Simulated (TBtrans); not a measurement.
# Nine atomic layers of GaP(001), P-terminated, between Pt(100) leads: one junction, two ways to compute it

The conductance of nine atomic layers of GaP(001), P-terminated, between Pt(100) leads, counted for one cell of the surface net, at zero bias, for electrons of each energy, on one geometry (PBE, SIESTA), by DZP basis; SZP basis. SZ, SZP and DZP are atomic-orbital bases of growing size. To fit on one net, parts of the stack are strained in the plane by up to 1.9 %. Spin–orbit coupling is left out. Both spins are treated alike.

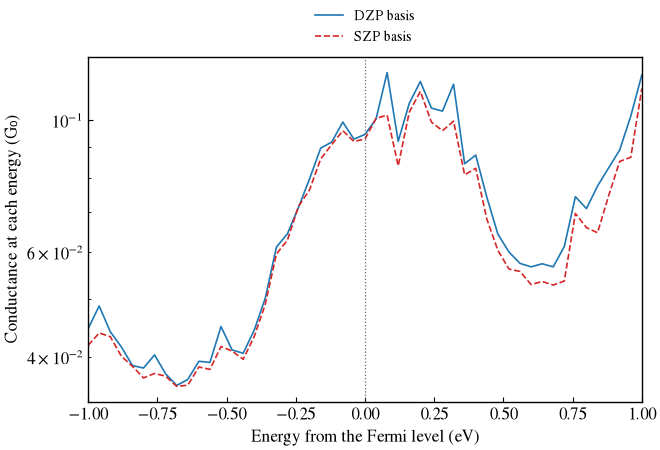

```
      run  conductance at the Fermi level (G₀ = 2e²/h)
DZP basis                                       0.0946
SZP basis                                       0.0930
```

At the Fermi level the conductances lie within 2 % of each other. Elsewhere in the window they part by up to a factor of 1.2. Peaks and dips narrower than the step between energies can be missed or misdrawn. PBE makes the gap of a semiconductor too small, which as a rule lets too much through.

Measured cost of this study's runs, whether or not they are used above (TBtrans, transmission, PBE, Ga4P5Pt26, 35 atoms, k-mesh 8×8×2, transverse mesh 14×14), all on 4 MPI ranks of Arm Neoverse V2, shared host:

| basis | wall time |
| --- | --- |
| DZP | 7 min |
| SZP | 2.4 min |

Each time is that of one step. Some steps read the files of earlier runs, which need not all be listed here.
